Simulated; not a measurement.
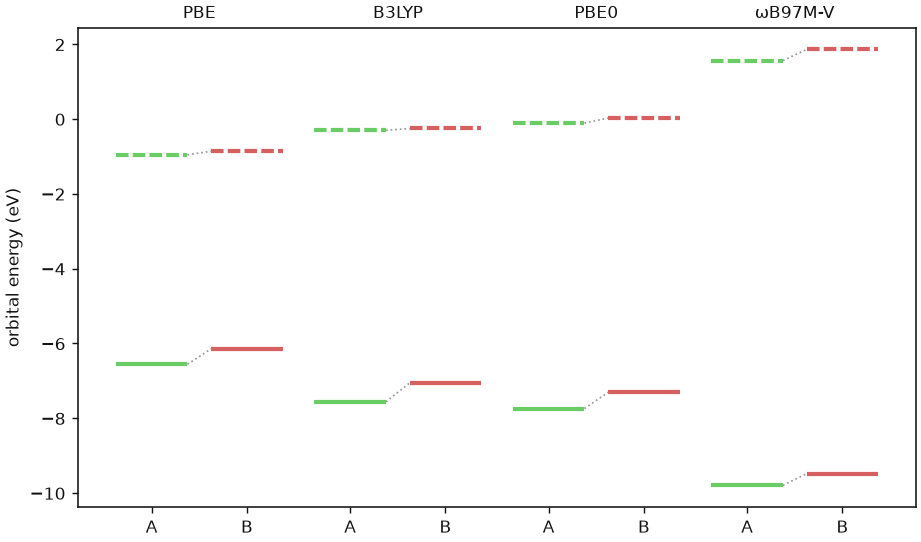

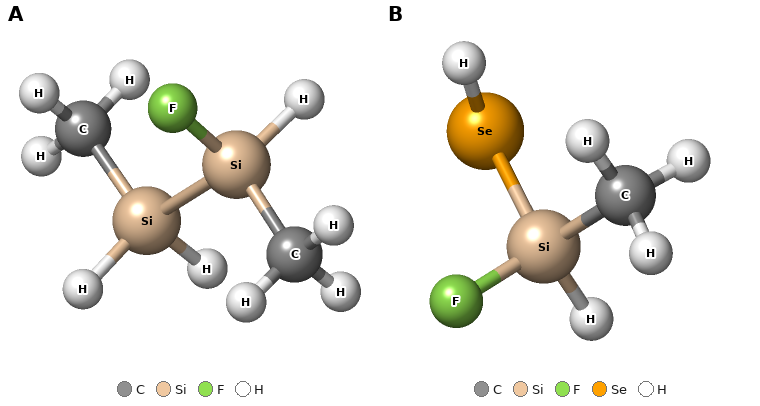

One change: A, C₂H₉FSi₂ (SMILES C[SiH2][Si@H](C)F), becomes B, CH₅FSeSi (SMILES C[Si@@H](F)[SeH]). CH₅Si (bound through Si) on Si is replaced by SeH. HOMO (solid) and LUMO (dashed) computed in def2-TZVPP at PBE0-D4/def2-TZVP geometries, both minima by their frequencies, gas phase. Empty levels above zero depend strongly on the basis.

Q: What does the change do to HOMO and LUMO?

A: PBE: the HOMO rises by 0.42 eV, the LUMO rises by 0.10 eV, and the separation goes from 5.60 to 5.28 eV. B3LYP: the HOMO rises by 0.51 eV, the LUMO rises by 0.05 eV, and the separation goes from 7.26 to 6.80 eV. PBE0: the HOMO rises by 0.44 eV, the LUMO rises by 0.14 eV, and the separation goes from 7.63 to 7.33 eV. ωB97M-V: the HOMO rises by 0.31 eV, the LUMO rises by 0.30 eV, and the separation goes from 11.36 to 11.35 eV.

Q: Do the functionals agree on the effect?

A: They agree on the direction for both levels; the HOMO shift lies between 0.31 and 0.51 eV and the LUMO shift between 0.05 and 0.30 eV, while the separations themselves differ by up to 6.1 eV between functionals.

Known limits of this run: one conformer of each flexible molecule.
